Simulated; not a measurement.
# RbF (001) on SrMoO3(001): work function and capacitance, part 2 of 5

Wanted: Δφ, ε and EOT of RbF (001) on SrMoO3(001).

Plane-wave DFT, PBE, built-in PAW.

So far, work function, upper face (eV): step 2 (the bare metal) 3.00.

### Step 3. Film on the metal, relaxed, 17 atoms, units 1

System of this step: 1 unit of RbF (001) on SrMoO3(001). The cell holds 17 atoms: 3 Sr, 9 O, 3 Mo, 1 Rb and 1 F. Its edges and angles: a = 3.995 Å, b = 3.995 Å, c = 30.090 Å, α = 90.0°, β = 90.0°, γ = 90.0°. Regions: metal, 15 atoms (3 Sr, 9 O and 3 Mo); film, 2 atoms (1 Rb and 1 F). Vacuum lies along c.

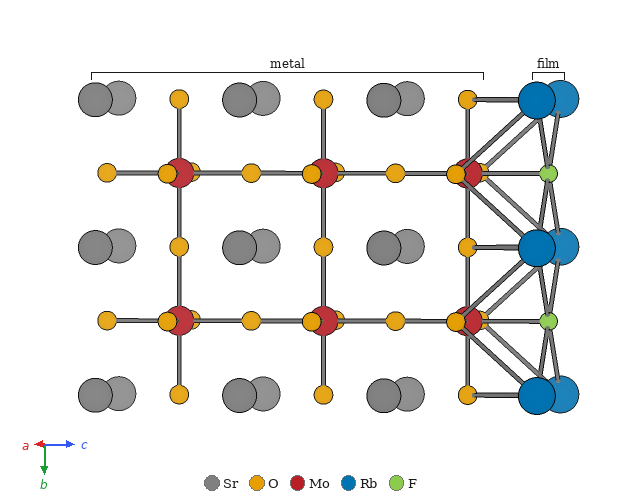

The cell of this step (strontium grey, oxygen orange, molybdenum red, rubidium blue, fluorine green). 1×2×1 cells are drawn. Some periodic images of atoms are drawn too.

The structure is relaxed first, because levels and dipoles at a surface follow the positions of the outer atoms.

The input, input.yaml:

```yaml
crystal:
  lattice:
    - [3.99515331, 0.0, 0.0]
    - [0.0, 3.99515331, 0.0]
    - [0.0, 0.0, 30.0904785553]
  atoms:
    - { symbol: Sr, position: [0.0, 0.0, 0.299097935] }
    - { symbol: O, position: [0.5, 0.5, 0.299097935] }
    - { symbol: Mo, position: [0.5, 0.5, 0.3647331727] }
    - { symbol: O, position: [0.0, 0.5, 0.3647331727] }
    - { symbol: O, position: [0.5, 0.0, 0.3647331727] }
    - { symbol: Sr, position: [0.0, 0.0, 0.4303684103] }
    - { symbol: O, position: [0.5, 0.5, 0.4303684103] }
    - { symbol: Mo, position: [0.5, 0.5, 0.496003648] }
    - { symbol: O, position: [0.0, 0.5, 0.496003648] }
    - { symbol: O, position: [0.5, 0.0, 0.496003648] }
    - { symbol: Sr, position: [0.0, 0.0, 0.5616388856] }
    - { symbol: O, position: [0.5, 0.5, 0.5616388856] }
    - { symbol: Mo, position: [0.5, 0.5, 0.6272741233] }
    - { symbol: O, position: [0.0, 0.5, 0.6272741233] }
    - { symbol: O, position: [0.5, 0.0, 0.6272741233] }
    - { symbol: Rb, position: [0.0, 0.0, 0.700902065] }
    - { symbol: F, position: [0.5, 0.5, 0.700902065] }
kpoints:
  mp_grid: { grid: [8, 8, 1] }
hamiltonian:
  xc: pbe
scf:
  occupations: { method: fermi_dirac, width: 0.1 }
  convergence: { dr2_threshold: 1.0e-09 }
efield:
  axis: 3
  dipole_correction: true
  ramp_position: 0.97
  ramp_width: 0.06
relax:
  f_tol: 0.01
  max_steps: 90
  constraints: [{ sites: [0, 1, 2, 3, 4, 5, 6] }]
output:
  write_potential: true
  write_density: true
  volumetric_format: npy
```

Started as:

```
$ dft run input.yaml --threads 4 --pin off --max-ram 12288MiB --backend cpu --events-out ev --progress --plain --runs-dir out
```

Numbers of over 12 decimals in the logs are rounded to 6 here.

What it wrote:

```text
[...]
Crystal: 17 atoms, lattice volume = 480.282 Å³
Basis set: ecut = 420 eV, 9413 PW (Γ), exchange–correlation on 54×54×432 points (8 copies of the dense FFT grid, shifted against one another)
Bands: 88, of which v1, the nominal top of the filled ones, is band 71 counted from 1 (70 counted from 0)
Symmetry: 8 space group operations
[...]
k-points: 15 of 64
[...]
SCF iter   1: F=—  HF=-34698.098819 eV  |F-HF|=—  |Δ(HF+E_count)|=         —  Δρ=7.94e-3  dr2=5.03e0  ethr=1.77e-3  p=0.092 e·Å  D=3.47e-2 V/Å  ΔV_dip=-1.04 eV  dr2_dipole=2.94e0  V_vac-E_F(+/−)=1.09/2.13 eV  ⟨swp⟩=13.7  Hψ=7741  notcnv=0  defer=3
[...]
SCF iter  13: F=-34698.028559 eV  HF=-34698.028559 eV  |F-HF|=2.23e-9  |Δ(HF+E_count)|=   1.40e-9  Δρ=1.36e-7  dr2=1.74e-10  ethr=1.00e-12  p=0.092 e·Å  D=3.45e-2 V/Å  ΔV_dip=-1.04 eV  dr2_dipole=4.80e-11  V_vac-E_F(+/−)=1.07/2.10 eV  ⟨swp⟩=7.3  Hψ=9204  notcnv=0
[...]
SCF 1 converged in 13 iterations: F = -34698.028559 eV  dr2 = 1.74e-10
[...]
relax step   1: F+E_penalty+E_count = -34698.02855868 eV  Δ(F+E_penalty+E_count) = +0.000e0 eV  max|allowed force component| = 3.676e-1 eV/Å  Δτ_max = 0.0000 Å  (13 SCF iters, accepted)
[...]
SCF iter  14: F=-34698.032165 eV  HF=-34698.032165 eV  |F-HF|=1.60e-10  |Δ(HF+E_count)|=   1.32e-9  Δρ=1.10e-7  dr2=7.50e-11  ethr=1.00e-12  p=0.065 e·Å  D=2.44e-2 V/Å  ΔV_dip=-0.73 eV  dr2_dipole=2.81e-12  V_vac-E_F(+/−)=1.36/2.10 eV  ⟨swp⟩=8.4  Hψ=7719  notcnv=0
[...]
SCF 2 converged in 14 iterations: F = -34698.032165 eV  dr2 = 7.50e-11
[...]
relax step   2: F+E_penalty+E_count = -34698.03216526 eV  Δ(F+E_penalty+E_count) = -3.607e-3 eV  max|allowed force component| = 4.529e-1 eV/Å  Δτ_max = 0.1946 Å  (14 SCF iters, accepted)
SCF iter   1: F=—  HF=-34698.052186 eV  |F-HF|=—  |Δ(HF+E_count)|=         —  Δρ=2.16e-3  dr2=1.34e-1  ethr=8.01e-4  p=0.065 e·Å  D=2.44e-2 V/Å  ΔV_dip=-0.73 eV  dr2_dipole=3.35e-2  V_vac-E_F(+/−)=1.35/2.09 eV  ⟨swp⟩=4.6  Hψ=2721  notcnv=0  defer=16
[...]
SCF iter  12: F=-34698.053813 eV  HF=-34698.053813 eV  |F-HF|=3.49e-10  |Δ(HF+E_count)|=  5.38e-10  Δρ=9.41e-8  dr2=2.80e-10  ethr=1.00e-12  p=0.077 e·Å  D=2.88e-2 V/Å  ΔV_dip=-0.87 eV  dr2_dipole=1.08e-10  V_vac-E_F(+/−)=1.23/2.10 eV  ⟨swp⟩=8.2  Hψ=7706  notcnv=0
[...]
SCF 3 converged in 12 iterations: F = -34698.053813 eV  dr2 = 2.80e-10
relax step   3: F+E_penalty+E_count = -34698.05381326 eV  Δ(F+E_penalty+E_count) = -2.165e-2 eV  max|allowed force component| = 6.865e-2 eV/Å  Δτ_max = 0.0895 Å  (12 SCF iters, accepted)
[...]
relax step   4: F+E_penalty+E_count = -34698.05418798 eV  Δ(F+E_penalty+E_count) = -3.747e-4 eV  max|allowed force component| = 2.627e-2 eV/Å  Δτ_max = 0.0082 Å  (10 SCF iters, accepted)
[...]
relax step   5: F+E_penalty+E_count = -34698.05425747 eV  Δ(F+E_penalty+E_count) = -6.949e-5 eV  max|allowed force component| = 1.502e-2 eV/Å  Δτ_max = 0.0044 Å  (9 SCF iters, accepted)
SCF iter   1: F=—  HF=-34698.051377 eV  |F-HF|=—  |Δ(HF+E_count)|=         —  Δρ=3.66e-5  dr2=2.11e-5  ethr=6.84e-8  p=0.075 e·Å  D=2.84e-2 V/Å  ΔV_dip=-0.85 eV  dr2_dipole=2.00e-6  V_vac-E_F(+/−)=1.25/2.10 eV  ⟨swp⟩=3.1  Hψ=2594  notcnv=0  defer=19
[...]
SCF iter   8: F=-34698.054263 eV  HF=-34698.054263 eV  |F-HF|=4.80e-10  |Δ(HF+E_count)|=  3.78e-10  Δρ=1.37e-7  dr2=1.83e-10  ethr=1.00e-12  p=0.076 e·Å  D=2.85e-2 V/Å  ΔV_dip=-0.86 eV  dr2_dipole=3.47e-13  V_vac-E_F(+/−)=1.24/2.10 eV  ⟨swp⟩=8.4  Hψ=7939  notcnv=0
[...]
SCF 6 converged in 8 iterations: F = -34698.054263 eV  dr2 = 1.83e-10
relax step   6: F+E_penalty+E_count = -34698.05426283 eV  Δ(F+E_penalty+E_count) = -5.360e-6 eV  max|allowed force component| = 3.461e-3 eV/Å  Δτ_max = 0.0007 Å  (8 SCF iters, accepted)
NSCF: frozen V_eff on 15 k-points
[...]
SCF converged after 8 iterations
Free energy (F): -34698.054263 eV
[...]
Internal energy: -34697.869868 eV  (E = F + TS)
E sigma→0 (E₀):  -34697.962066 eV
Entropy (-TS):   -0.184395 eV (-10.847 meV/atom)
Fermi energy:    5.245438 eV
Dipole field:    D = 0.028523 V/Å  (p = 0.075707 e·Å, saw-weighted, corrected)
Work function:   Φ+ = 1.2427 eV   Φ− = 2.1018 eV
[...]
--- Forces (eV/Å), atoms counted from 1 ---
  atom   1  Sr     0.00000000     0.00000000     0.79366010
  atom   2  O     -0.00000000     0.00000000    -1.03155276
  atom   3  Mo    -0.00000000    -0.00000000    -0.22733816
  atom   4  O     -0.00000000    -0.00000000    -0.06449769
  atom   5  O     -0.00000000     0.00000000    -0.06449769
  atom   6  Sr     0.00000000    -0.00000000     0.14500204
  atom   7  O      0.00000000     0.00000000     0.44855177
  atom   8  Mo    -0.00000000     0.00000000    -0.00095900
  atom   9  O     -0.00000000     0.00000000     0.00083593
  atom  10  O      0.00000000    -0.00000000     0.00083593
  atom  11  Sr     0.00000000     0.00000000     0.00100065
  atom  12  O      0.00000000     0.00000000     0.00033553
  atom  13  Mo     0.00000000     0.00000000     0.00346138
  atom  14  O      0.00000000     0.00000000    -0.00212459
  atom  15  O     -0.00000000    -0.00000000    -0.00212459
  atom  16  Rb    -0.00000000     0.00000000    -0.00027698
  atom  17  F     -0.00000000    -0.00000000    -0.00040696
  max |Σ_I F_I| component: 9.51e-5 eV/Å
--- Band table (eV; the first three rows and the last of 15) ---
  k-point 0: bands = [... 67 lower, 1.5602, 3.3663, 3.4818, 3.6973, 3.8051, 3.8051, 4.8130, 4.8130, ... 13 higher]
  k-point 1: bands = [... 67 lower, 1.6003, 3.7846, 3.8588, 3.9302, 4.1302, 4.1503, 4.8268, 4.9119, ... 13 higher]
  k-point 2: bands = [... 67 lower, 1.7107, 3.8597, 4.7414, 4.7682, 4.8940, 4.9121, 5.0396, 5.3342, ... 13 higher]
  k-point 14: bands = [... 67 lower, 2.2511, 6.0920, 6.0920, 6.4373, 6.4373, 6.7272, 6.8176, 6.8176, ... 13 higher]
--- Relaxed structure (6 steps of the walk, 6 accepted, 0 SCFs on fresh bases) ---
  F+E_penalty+E_count = -34698.05426283 eV   max|allowed force component| = 3.461e-3 eV/Å
  atoms:
    - { symbol: Sr, position: [0.0, 0.0, 0.299097935] }
    - { symbol: O, position: [0.5, 0.5, 0.299097935] }
    - { symbol: Mo, position: [0.5, 0.5, 0.364733] }
    - { symbol: O, position: [0.0, 0.5, 0.364733] }
    - { symbol: O, position: [0.5, 0.0, 0.364733] }
    - { symbol: Sr, position: [0.0, 0.0, 0.430368] }
    - { symbol: O, position: [0.5, 0.5, 0.430368] }
    - { symbol: Mo, position: [0.5, 0.5, 0.495904] }
    - { symbol: O, position: [-3.102638362050026e-19, 0.5, 0.495792] }
    - { symbol: O, position: [0.5, 0, 0.495792] }
    - { symbol: Sr, position: [5.021178530036748e-18, 0, 0.565070] }
    - { symbol: O, position: [0.5, 0.5, 0.561864] }
    - { symbol: Mo, position: [0.5, 0.5, 0.627406] }
    - { symbol: O, position: [9.522070871058716e-19, 0.5, 0.627925] }
    - { symbol: O, position: [0.5, 0.0, 0.627925] }
    - { symbol: Rb, position: [2.6165425981409275e-18, 0, 0.702690] }
    - { symbol: F, position: [0.5, 0.5, 0.700038] }
```

It took 2.3 min on 4 threads of Arm Neoverse V1, shared host; peak memory 1.4 GiB.

Relaxation path:

| step | energy less that of the first step (eV) | largest force component (eV/Å) |
| --- | --- | --- |
| 1 | 0.0000 | 0.3676 |
| 2 | -0.0036 | 0.4529 |
| 3 | -0.0253 | 0.0687 |
| 4 | -0.0256 | 0.0263 |
| 5 | -0.0257 | 0.0150 |
| 6 | -0.0257 | 0.0035 |

Forces are held to the 8 operations that the run works with; a distortion that breaks them can't arise in this run.

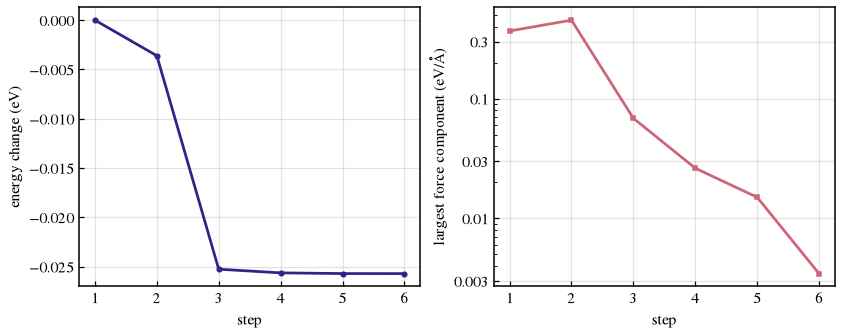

Energy and largest force along the relaxation.

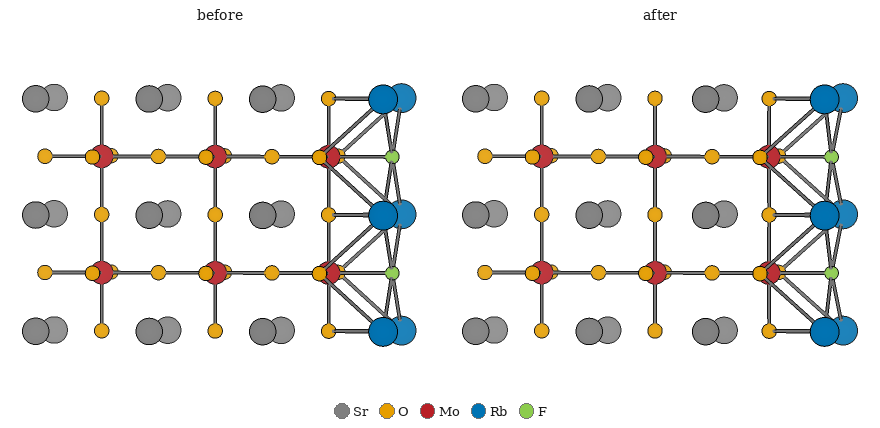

Before and after, at one scale.

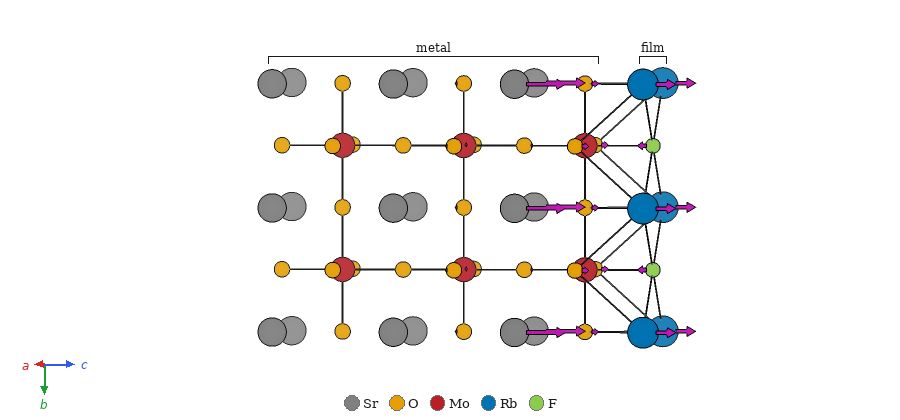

Displacements in the relaxation, exaggerated; the longest in the cell stands for 0.10 Å. 1×2×1 cells are drawn. Some periodic images of atoms are drawn too.

The atoms that moved most (Å):

| atom | dx | dy | dz | length |
| --- | --- | --- | --- | --- |
| Sr11 | 0.000 | 0.000 | 0.103 | 0.103 |
| Rb16 | 0.000 | 0.000 | 0.054 | 0.054 |
| F17 | 0.000 | 0.000 | -0.026 | 0.026 |
| O15 | 0.000 | 0.000 | 0.020 | 0.020 |
| O14 | 0.000 | 0.000 | 0.020 | 0.020 |
| O12 | 0.000 | 0.000 | 0.007 | 0.007 |
| O9 | 0.000 | 0.000 | -0.006 | 0.006 |
| O10 | 0.000 | 0.000 | -0.006 | 0.006 |

The relaxed structure:

```cif
data_structure
_symmetry_space_group_name_H-M 'P 1'
_symmetry_Int_Tables_number 1
_cell_length_a 3.9952
_cell_length_b 3.9952
_cell_length_c 30.0905
_cell_angle_alpha 90.000
_cell_angle_beta 90.000
_cell_angle_gamma 90.000
_cell_volume 480.28
loop_
_atom_site_label
_atom_site_type_symbol
_atom_site_fract_x
_atom_site_fract_y
_atom_site_fract_z
_atom_site_occupancy
Sr1 Sr 0.00000 0.00000 0.29910 1
O2 O 0.50000 0.50000 0.29910 1
Mo3 Mo 0.50000 0.50000 0.36473 1
O4 O 0.00000 0.50000 0.36473 1
O5 O 0.50000 0.00000 0.36473 1
Sr6 Sr 0.00000 0.00000 0.43037 1
O7 O 0.50000 0.50000 0.43037 1
Mo8 Mo 0.50000 0.50000 0.49590 1
O9 O 0.00000 0.50000 0.49579 1
O10 O 0.50000 0.00000 0.49579 1
Sr11 Sr 0.00000 0.00000 0.56507 1
O12 O 0.50000 0.50000 0.56186 1
Mo13 Mo 0.50000 0.50000 0.62741 1
O14 O 0.00000 0.50000 0.62792 1
O15 O 0.50000 0.00000 0.62792 1
Rb16 Rb 0.00000 0.00000 0.70269 1
F17 F 0.50000 0.50000 0.70004 1
```

Numbers from this step:

```
energy at zero smearing        : -34697.9621 eV
work function, upper face      : 1.243 eV
work function, lower face      : 2.102 eV
dipole along the normal        : 0.07571 e·Å
step between the vacuum levels : -0.8592 eV
```

Running mean over 3.95 and then 2.825 Å of the planar mean; the ramp of the sawtooth is left out. The electron's electrostatic potential energy less the Fermi level by z:

| z (Å) | electron's electrostatic potential energy less the Fermi level (eV) |
| --- | --- |
| 5.0 | 1.80 |
| 7.5 | -2.61 |
| 10.0 | -8.94 |
| 12.5 | -9.85 |
| 15.0 | -9.59 |
| 17.5 | -9.42 |
| 20.0 | -7.46 |
| 22.5 | -2.36 |
| 25.0 | 1.06 |

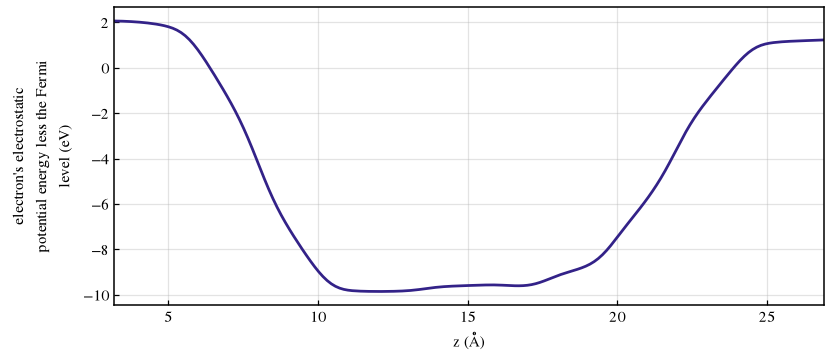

Electron's electrostatic potential energy less the Fermi level against z.

The relaxation took 6 steps and lowered the energy by 0.026 eV; the largest force on the free atoms ends at 0.0035 eV/Å.

The work function is now 1.24 eV, -1.76 eV from the bare metal.

### Step 4. Single point, 17 atoms, units 1, field 0.1 V/Å

A sawtooth potential applies the field, turning back in the middle of the vacuum. With the dipole correction the typed value is the field outside the slab. The induced dipole is small, so the SCF threshold is tight.

The input, input.yaml:

```yaml
crystal:
  lattice:
    - [3.99515331, 0.0, 0.0]
    - [0.0, 3.99515331, 0.0]
    - [0.0, 0.0, 30.0904785553]
  atoms:
    - { symbol: Sr, position: [0.0, 0.0, 0.299097935] }
    - { symbol: O, position: [0.5, 0.5, 0.299097935] }
    - { symbol: Mo, position: [0.5, 0.5, 0.3647331727] }
    - { symbol: O, position: [0.0, 0.5, 0.3647331727] }
    - { symbol: O, position: [0.5, 0.0, 0.3647331727] }
    - { symbol: Sr, position: [0.0, 0.0, 0.4303684103] }
    - { symbol: O, position: [0.5, 0.5, 0.4303684103] }
    - { symbol: Mo, position: [0.5, 0.5, 0.4959042776] }
    - { symbol: O, position: [0.0, 0.5, 0.4957916229] }
    - { symbol: O, position: [0.5, 0.0, 0.4957916229] }
    - { symbol: Sr, position: [0.0, 0.0, 0.5650702097] }
    - { symbol: O, position: [0.5, 0.5, 0.5618643905] }
    - { symbol: Mo, position: [0.5, 0.5, 0.6274061485] }
    - { symbol: O, position: [0.0, 0.5, 0.6279248333] }
    - { symbol: O, position: [0.5, 0.0, 0.6279248333] }
    - { symbol: Rb, position: [0.0, 0.0, 0.7026901324] }
    - { symbol: F, position: [0.5, 0.5, 0.7000376424] }
kpoints:
  mp_grid: { grid: [8, 8, 1] }
hamiltonian:
  xc: pbe
scf:
  occupations: { method: fermi_dirac, width: 0.1 }
  convergence: { dr2_threshold: 1.0e-10 }
efield:
  axis: 3
  dipole_correction: true
  ramp_position: 0.97
  ramp_width: 0.06
  amplitude: 0.1
output:
  write_potential: true
  write_density: true
  volumetric_format: npy
```

What it wrote:

```text
[...]
Crystal: 17 atoms, lattice volume = 480.282 Å³
Basis set: ecut = 420 eV, 9413 PW (Γ)
Bands: 88, of which v1, the nominal top of the filled ones, is band 71 counted from 1 (70 counted from 0)
Symmetry: 8 space group operations
[...]
k-points: 15 of 64
[...]
SCF iter   1: F=—  HF=-34720.988339 eV  |F-HF|=—  |Δ(HF+E_count)|=         —  Δρ=1.22e-1  dr2=8.38e1  ethr=3.10e-3  p=0.138 e·Å  D=5.21e-2 V/Å  ΔV_dip=-1.57 eV  dr2_dipole=1.71e-2  V_vac-E_F(+/−)=5.82/4.63 eV  ⟨swp⟩=12.5  Hψ=7711  notcnv=0
[...]
SCF iter  23: F=-34698.069851 eV  HF=-34698.069851 eV  |F-HF|=8.00e-11  |Δ(HF+E_count)|=  1.09e-10  Δρ=3.07e-8  dr2=4.13e-11  ethr=1.00e-12  p=0.263 e·Å  D=9.91e-2 V/Å  ΔV_dip=-2.98 eV  dr2_dipole=3.19e-11  V_vac-E_F(+/−)=1.51/1.74 eV  ⟨swp⟩=19.5  Hψ=5986  notcnv=0
[...]
SCF 1 converged in 23 iterations: F = -34698.069851 eV  dr2 = 4.13e-11
[...]
SCF converged after 23 iterations
Free energy (F): -34698.069851 eV
[...]
Internal energy: -34697.887731 eV  (E = F + TS)
E sigma→0 (E₀):  -34697.978791 eV
Entropy (-TS):   -0.182120 eV (-10.713 meV/atom)
Fermi energy:    5.250671 eV
Dipole field:    D = 0.099130 V/Å  (p = 0.263111 e·Å, saw-weighted, corrected)
Work function:   not extracted (applied field tilts the vacuum); planar V_es + V_field profile in the machine report
[...]
--- Band table (eV; the first three rows and the last of 15) ---
  k-point 0: bands = [... 67 lower, 1.5639, 3.3718, 3.4873, 3.7024, 3.8107, 3.8107, 4.8192, 4.8192, ... 13 higher]
  k-point 1: bands = [... 67 lower, 1.6143, 3.7901, 3.8646, 3.9358, 4.1358, 4.1551, 4.8329, 4.9174, ... 13 higher]
  k-point 2: bands = [... 67 lower, 1.7250, 3.8653, 4.7471, 4.7740, 4.8998, 4.9180, 5.0442, 5.3389, ... 13 higher]
  k-point 14: bands = [... 67 lower, 2.2530, 6.0977, 6.0977, 6.4430, 6.4430, 6.7334, 6.8238, 6.8238, ... 13 higher]
```

The job ended after 64 s (4 threads; peak memory 1.6 GiB; 4.2 min of CPU time).

Reading the cycles: dr2 is the Hartree energy of the density residual (eV), the measure of convergence; HF is the Harris–Foulkes estimate of the energy, which meets the free energy F at convergence.

Numbers from this step:

```
energy at zero smearing : -34697.9788 eV
dipole along the normal : 0.2631 e·Å
```

The dipole is 0.263 e·Å.

### Step 5. Single point, 17 atoms, units 1, field -0.1 V/Å

Changes to input.yaml since step 4:

```diff
@@ -35,3 +35,3 @@
   ramp_width: 0.06
-  amplitude: 0.1
+  amplitude: -0.1
 output:
```

What it wrote:

```text
[...]
Crystal: 17 atoms, lattice volume = 480.282 Å³
Basis set: ecut = 420 eV, 9413 PW (Γ)
Bands: 88, of which v1, the nominal top of the filled ones, is band 71 counted from 1 (70 counted from 0)
Symmetry: 8 space group operations
[...]
k-points: 15 of 64
[...]
SCF iter   1: F=—  HF=-34721.003430 eV  |F-HF|=—  |Δ(HF+E_count)|=         —  Δρ=1.22e-1  dr2=8.38e1  ethr=3.10e-3  p=-0.138 e·Å  D=-5.21e-2 V/Å  ΔV_dip=1.57 eV  dr2_dipole=5.48e-2  V_vac-E_F(+/−)=4.64/5.84 eV  ⟨swp⟩=12.5  Hψ=7705  notcnv=0
[...]
SCF iter  40: F=-34698.055314 eV  HF=-34698.055314 eV  |F-HF|=2.26e-10  |Δ(HF+E_count)|=  2.62e-10  Δρ=6.27e-8  dr2=5.50e-11  ethr=1.00e-12  p=-0.124 e·Å  D=-4.67e-2 V/Å  ΔV_dip=1.40 eV  dr2_dipole=5.98e-12  V_vac-E_F(+/−)=1.07/2.44 eV  ⟨swp⟩=16.9  Hψ=6579  notcnv=0
[...]
SCF 1 converged in 40 iterations: F = -34698.055314 eV  dr2 = 5.50e-11
[...]
SCF converged after 40 iterations
Free energy (F): -34698.055314 eV
[...]
Internal energy: -34697.869324 eV  (E = F + TS)
E sigma→0 (E₀):  -34697.962319 eV
Entropy (-TS):   -0.185990 eV (-10.941 meV/atom)
Fermi energy:    5.205145 eV
Dipole field:    D = -0.046683 V/Å  (p = -0.123905 e·Å, saw-weighted, corrected)
Work function:   not extracted (applied field tilts the vacuum); planar V_es + V_field profile in the machine report
[...]
--- Band table (eV; the first three rows and the last of 15) ---
  k-point 0: bands = [... 67 lower, 1.5220, 3.3258, 3.4412, 3.6576, 3.7646, 3.7646, 4.7717, 4.7717, ... 13 higher]
  k-point 1: bands = [... 67 lower, 1.5492, 3.7441, 3.8180, 3.8896, 4.0898, 4.1109, 4.7856, 4.8714, ... 13 higher]
  k-point 2: bands = [... 67 lower, 1.6592, 3.8193, 4.7006, 4.7275, 4.8532, 4.8711, 5.0003, 5.2947, ... 13 higher]
  k-point 14: bands = [... 67 lower, 2.2149, 6.0513, 6.0513, 6.3966, 6.3966, 6.6860, 6.7764, 6.7764, ... 13 higher]
```

Run time: 88 s. Hardware: 4 threads; peak memory 1.6 GiB; 5.8 min of CPU time.

This step gave:

```
energy at zero smearing : -34697.9623 eV
dipole along the normal : -0.1239 e·Å
```

The dipole is -0.124 e·Å.

(Continued in part 3 of 5.)

[Logs are printed without paths, hosts, clocks, repeated set-up lines and the standing remarks that a program may print on its own settings, such as how far it seeks lower states.]

[Hosts, paths, dates, database ids (printed as entryN), source tags and the programs' standing remarks are cut or masked in the printed files.]

[Maps of the electrostatic potential energy from the program leave out the sawtooth potential of an applied field or a dipole correction, so their vacuum need not be flat; planar profiles and work functions include it.]
